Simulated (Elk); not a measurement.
# Run report: Ru, single-point calculation

System: Ru (2 atoms in the cell).
Method: DFT, PBEsol, all-electron APW+lo, Dirac cores, scalar-relativistic bands (Elk 11.2.3 (patched build)).

The structure was built on a prototype by a generator; it need not be a known phase.

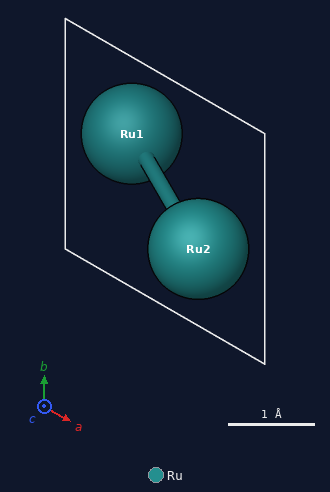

*The input geometry (ball-and-stick view of the cell of the calculation, along the c axis; atoms are numbered from 1 in the order of the input).*

Near neighbours in the crystal (not all of them lie inside the picture): Ru has 12 Ru at 2.68 to 2.70 Å.

### Input file (elk.in)
```
tasks
  0

xctype
  22

rgkmax
  7.0

gmaxvr
  12.0

lmaxapw
  1

lmaxo
  1

lmaxi
  1

nrmtscf
  1.5

nempty
  5

epspot
  1e-06

epsengy
  1e-05

maxscl
  100

lradstp
  4

swidth
  0.003

sppath
  './'

avec
  5.09742215999 0.00000000000 0.00000000000
  -2.54871108000 4.41449708436 0.00000000000
  0.00000000000 0.00000000000 8.25782389917

atoms
  1
  'Ru.in'
  2
  0.333333333000 0.666666667000 0.250000000000   0.000 0.000 0.000
  0.666666667000 0.333333333000 0.750000000000   0.000 0.000 0.000

ngridk
  11 11 6
```

Command:
```bash
OMP_NUM_THREADS=1 elk
```

### Standard output
```
┌─────────────────────────────────┐
│ Elk code version 11.2.3 started │
└─────────────────────────────────┘

Error(readinput): lmaxo < 3 : 1
```

### What the run reported

- outcome: refused by the program
- space group (tolerance 0.01 Å): P6₃/mmc (194)
- hardware: 1 thread of Arm Neoverse V2, 24 GiB of memory available, shared host

### What went wrong

Some settings of this run were drawn to be unusual or wrong. The program refused the input: “Error(readinput): lmaxo < 3 : 1”

Time and hardware: the Elk run behind this (2 atoms in its input) lasted 0.02 s of wall time on one thread of Arm Neoverse V2. The machine was shared, so the time is rough.
